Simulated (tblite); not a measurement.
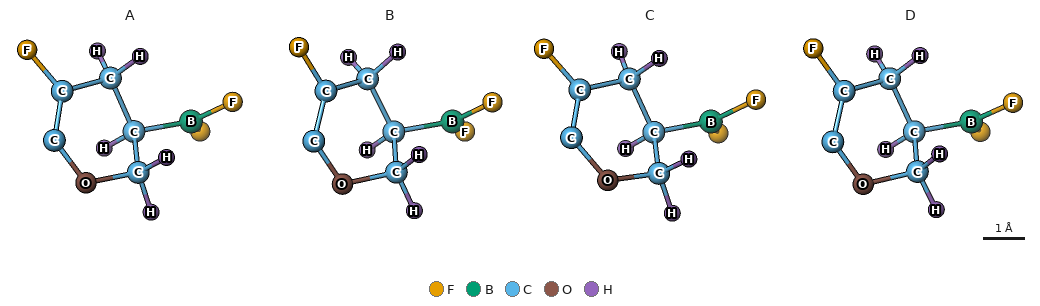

4 geometries from one relaxation of C$_{5}$H$_{5}$BF$_{3}$O (multiplicity 2), in shuffled order. A ball-and-stick model, seen from a free direction.

Method: GFN2-xTB geometry optimisation, gas phase in tblite 0.8.0. 

Q: Put them in the order of the run, from the start to the converged end.

A: C, A, D, B. They are steps 0, 12, 23, 63, at +1.084 eV, +0.088 eV, +0.020 eV relative to the last. The largest move after the best rigid fit is that of an F atom, 0.53 Å. Largest moves by element: F 0.53 Å, H 0.35 Å, O 0.30 Å, C 0.22 Å, B 0.05 Å. Some distances before and after: B–F 1.457 → 1.312 Å, C–O 1.395 → 1.314 Å, C–C 1.519 → 1.546 Å, C–C 1.497 → 1.520 Å. Bond angles that change, for instance: C–O–C 122.1° → 114.2°, F–C–C 119.1° → 114.2°, C–C–F 119.1° → 123.9°. Over 63 geometry steps the energy falls by 1.084 eV.

The GFN2-xTB geometry optimisation behind this (15 atoms in its input) took 0.36 s of wall time on one thread of Arm Neoverse V2, with a peak memory of 0.18 GiB. The host was shared with other jobs, which can slow a run.
